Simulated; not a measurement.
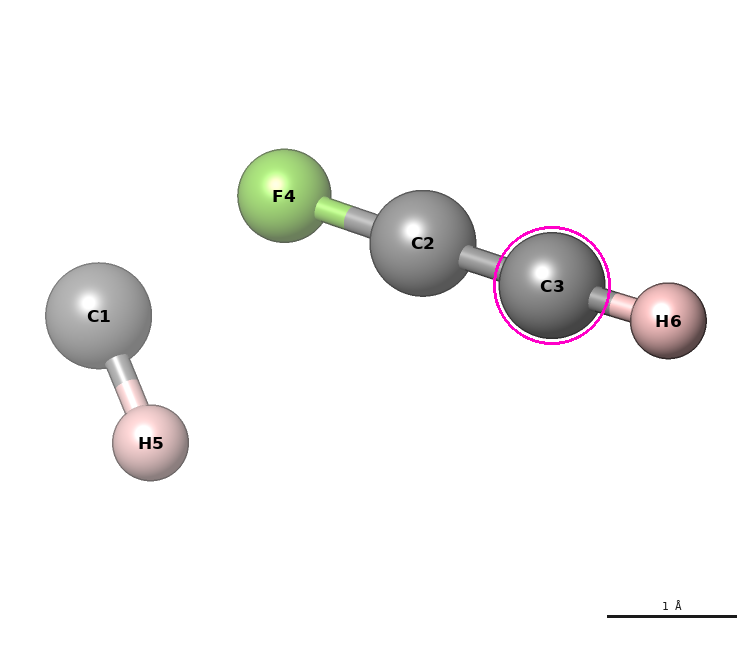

Orthographic view. Atoms fade into the background with distance from the viewer. State: charge +1, singlet. The geometry was computed by an optimisation with PBE-D4/def2-SVP. No frequency run is at hand to confirm it as a minimum.

Question: Which atoms are bonded to the circled atom?

Answer: The circled atom is C3; it is bonded to C2, H6.

Question: Which atom is nearest the viewer?

Answer: H6, 1.3 Å in front of the mean position.

Question: Which two atoms are farthest apart in space?

Answer: C1 and H6, 5.04 Å.

Timing: the run behind this (6 atoms in its input) took 22 s of wall time on 2 threads of Intel Xeon 6975P-C. The host was shared, and the program was a development build.
